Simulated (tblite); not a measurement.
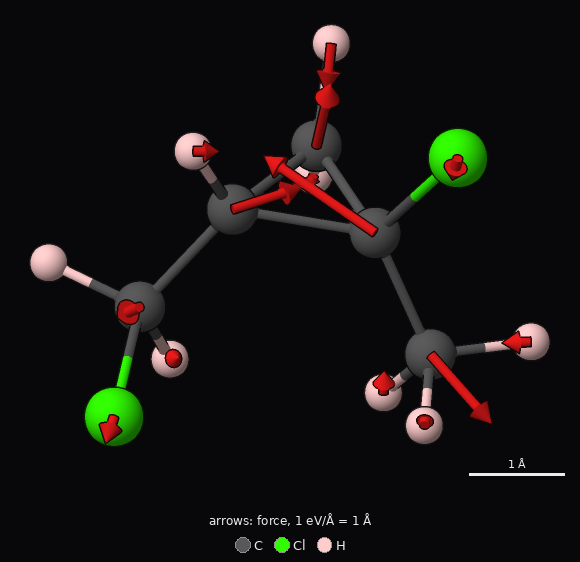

Starting geometry of C5H8Cl2 with the computed forces as red arrows. Style: ball-and-stick. Shown face on.

Level of theory: GFN2-xTB geometry optimisation, gas phase (tblite 0.8.0). 

Q: Is this structure relaxed? If not, where do the atoms go?

A: It isn't relaxed: the largest force vector, on a C atom, is 1.50 eV/Å. The final displacements have little in common with the starting forces (cosine between the two patterns 0.23). After 53 geometry steps the energy has fallen by 1.69 kcal/mol. The largest move after the best rigid fit is that of a Cl atom, 0.16 Å. Largest moves by element: Cl 0.16 Å, H 0.09 Å, C 0.05 Å. Near-neighbour distances that change, for instance: C–C 1.532 → 1.504 Å, C–H 1.098 → 1.079 Å, C–Cl 1.775 → 1.793 Å, C–C 1.513 → 1.496 Å. Among the angles between lasting bonds that change: C–C–Cl 115.0° → 111.5°, C–C–C 118.8° → 122.2°, C–C–H 113.1° → 110.6°.

Run time: the GFN2-xTB geometry optimisation behind this (15 atoms in its input) took 0.54 s of wall time on one thread of Arm Neoverse N1, with a peak memory of 0.18 GiB. The host was shared with other jobs.
